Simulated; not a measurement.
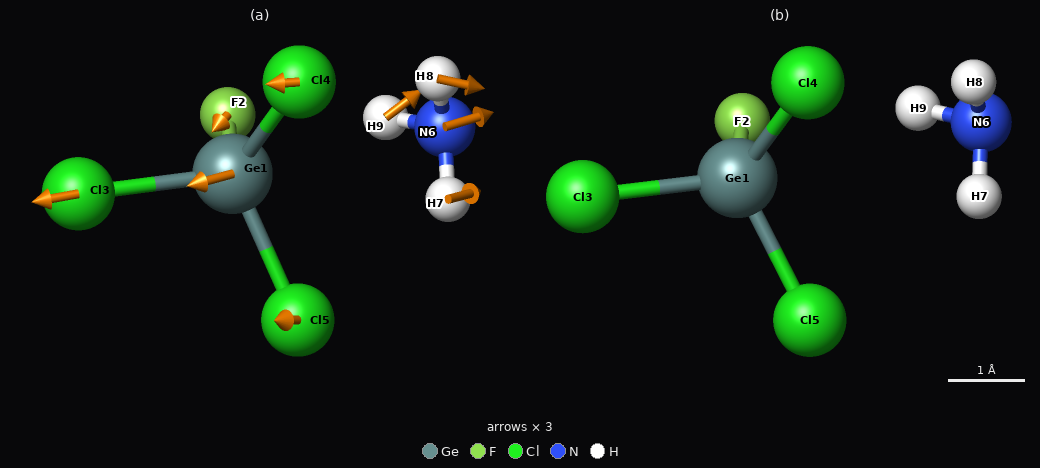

The structure of GeNH3Cl3F before (left) and after (right) a relaxation, at one scale. The orange arrows give the displacements, 3 times their true length.

A ball-and-stick model, seen at a tilt.

The run was meant to prepare an end point of a later path (reaction) calculation, from a guessed geometry; whether the relaxed structure still is that end point isn't judged here.

Theory: RKS PBE0-D4/def2-SVP. Settings: no spin polarisation; force threshold 0.03 eV/Å; at most 50 steps.

> Summarise the run.

N6 moves most after the best rigid fit: 0.26 Å. Largest moves by element: N 0.26 Å, H 0.25 Å, Ge 0.23 Å, Cl 0.22 Å, F 0.13 Å. Some distances before and after: Ge1–F2 1.702 → 1.721 Å, N6–H9 1.032 → 1.018 Å, Ge1–Cl3 2.126 → 2.115 Å, Ge1–Cl4 2.124 → 2.118 Å. Bond angles that change, for instance: H7–N6–H8 110.6° → 106.7°, H8–N6–H9 110.3° → 106.6°, F2–Ge1–Cl4 112.4° → 108.8°. The energy falls by 1.91 kcal/mol in 6 geometry steps. The largest force component goes from 0.79 to 0.029 eV/Å.

Run time: the PBE0-D4/def2-SVP relaxation behind this (9 atoms in its input) took 20 s of wall time on 4 threads of Arm Neoverse V2, with a peak memory of 0.38 GiB. The host was shared with other jobs. The program was a development build.
